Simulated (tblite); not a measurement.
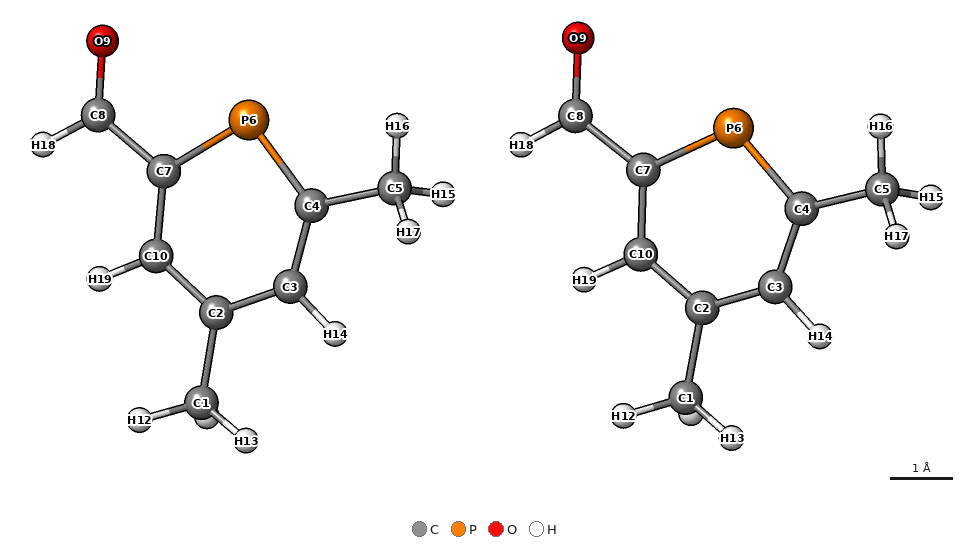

Two geometries of C₈H₉OP, drawn at one scale. One is the start of a relaxation, the other its converged end. Style: ball-and-stick. Shown at a tilt.

Computed with tblite, GFN2-xTB geometry optimisation, gas phase. 

Q: Which one is relaxed?

A: The left one is the relaxed one. The atom that moves furthest after the best rigid fit is the O atom (0.15 Å). By element the largest moves are O 0.15 Å, P 0.14 Å, C 0.12 Å, H 0.11 Å. Some distances before and after: C–O 1.266 → 1.208 Å, C–H 1.128 → 1.087 Å, C–C 1.354 → 1.393 Å, C–H 1.107 → 1.085 Å. Bond angles that change, for instance: C–P–C 109.0° → 99.1°, P–C–C 116.3° → 125.9°, C–C–P 116.5° → 124.6°. Over 33 geometry steps the energy falls by 0.588 eV.

Cost: the GFN2-xTB geometry optimisation behind this (19 atoms in its input) took 0.23 s (wall time) on one thread of Arm Neoverse V2, with a peak memory of 0.18 GiB. The host was shared with other jobs.
